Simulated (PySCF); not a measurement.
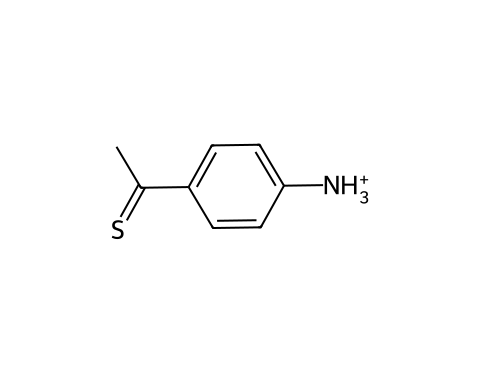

The species has charge +1 and is a spin singlet.

Transcribe the drawing into SMILES.

CC(=S)c1ccc([NH3+])cc1

Give the formula, hydrogens included.

C8H10NS, charge +1.

The parts below concern this one geometry. Atoms keep their numbers from picture to picture. The computed structure is the end point of a PBE0-D3(BJ)/def2-SVP optimisation. No frequency run is at hand to confirm it as a minimum.

NMR shielding

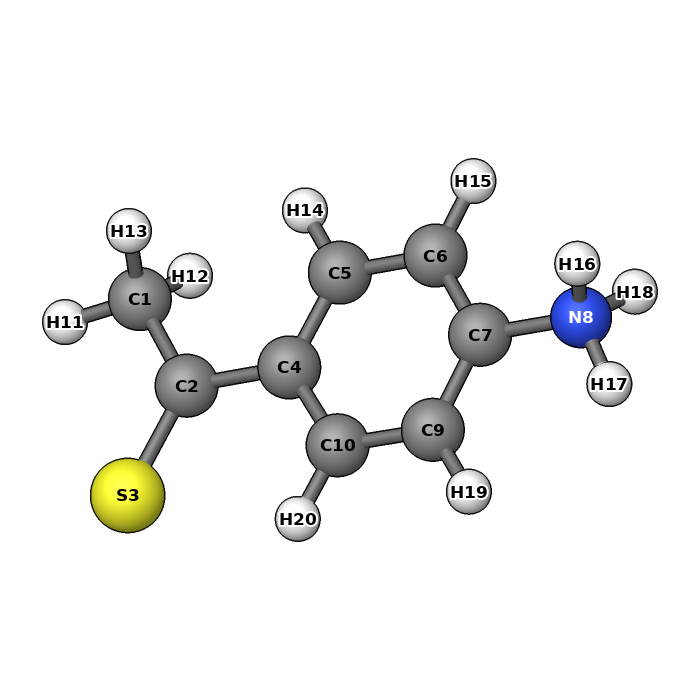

No frequency run is at hand to confirm it as a minimum. Properties computed with GIAO PBE0/pcSseg-1 NMR shielding, non-relativistic, IEF-PCM water (PySCF 2.14.0). Principal shieldings σ11 ≤ σ22 ≤ σ33, span Ω = σ33 − σ11, skew κ = 3(σiso − σ22)/Ω.

Give the shielding tensors of the N atoms.

```tsv
atom	σ11	σ22	σ33	σiso	Ω	κ
N8	173.9	187.1	226.2	195.8	52.3	0.49
```

Shieldings and span in ppm.

Ring current

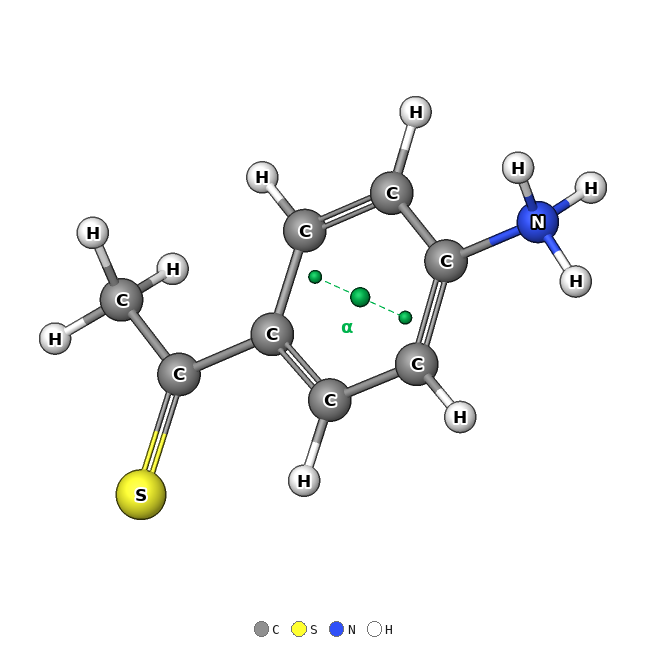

The small points mark where nucleus-independent chemical shifts (NICS) were computed: at the centre of each lettered ring and 1 Å above and below it. No frequency run is at hand to confirm it as a minimum. Method: GIAO PBE0/pcSseg-1 NMR shielding, non-relativistic, IEF-PCM water (PySCF 2.14.0).

Give NICS(0), NICS(1) and the out-of-plane component NICS(1)zz for each ring (means of the two sides).

| ring | members | NICS(0) | NICS(1) | NICS(1)zz |
| --- | --- | --- | --- | --- |
| α | C6 | −8.5 | −10.8 | −25.6 |

Values in ppm.

What do the values say about the ring currents?

Ring α: diatropic, as in an aromatic ring. NICS is one index among several.

Electronic properties

No frequency run is at hand to confirm it as a minimum. Method: PBE0/pcSseg-1 in water (IEF-PCM) (PySCF 2.14.0).

Give the HOMO energy (Kohn–Sham orbital) at this level.

−6.77 eV.

Estimate the HOMO–LUMO gap.

3.87 eV.

Charges

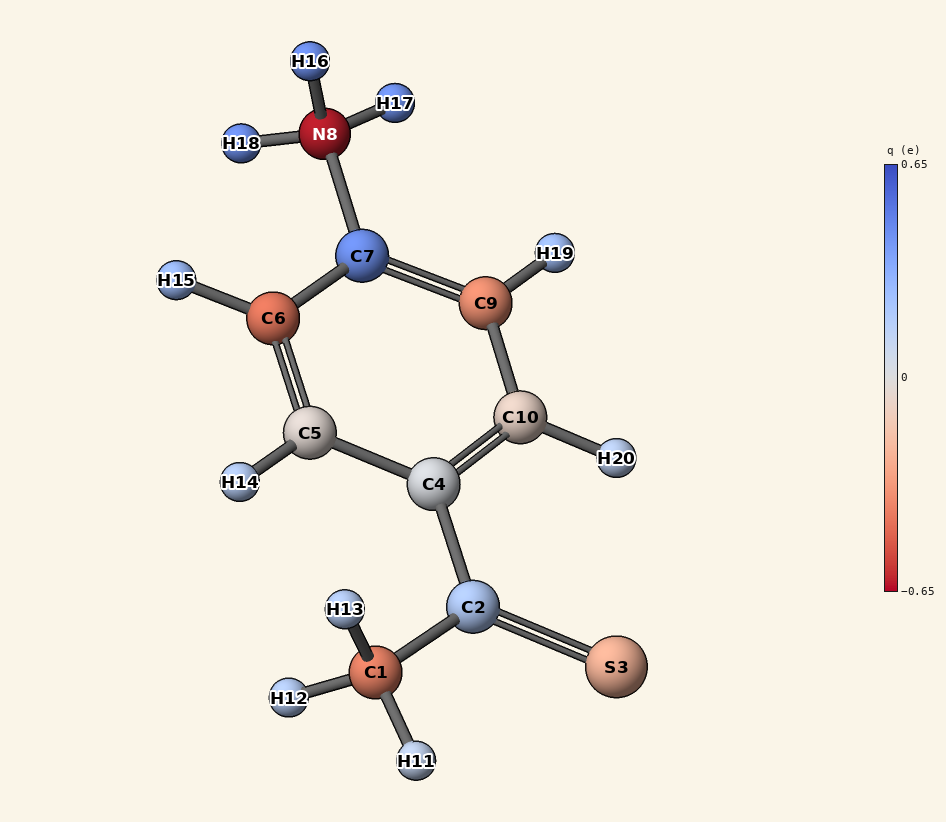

Atoms are coloured by their ESP-fitted charges. No frequency run is at hand to confirm it as a minimum. Method: PBE0/pcSseg-1 in chloroform (IEF-PCM) (PySCF 2.14.0).

Give the ESP-fitted charges atom by atom.

```csv
atom,value (e)
C1,−0.38
C2,0.17
S3,−0.22
C4,0.02
C5,−0.03
C6,−0.41
C7,0.42
N8,−0.62
C9,−0.35
C10,−0.07
H11,0.11
H12,0.16
H13,0.16
H14,0.16
H15,0.25
H16,0.43
H17,0.41
H18,0.42
H19,0.24
H20,0.14
```

Wall time of the runs with 20 atoms in the input: PBE0/pcSseg-1 NMR shielding (2 runs), 52 to 72 s each; PBE0-D3(BJ)/def2-SVP geometry optimisation, 3.8 min. They ran on one thread (processor not recorded). The times give a sense of scale, and aren't a controlled comparison.
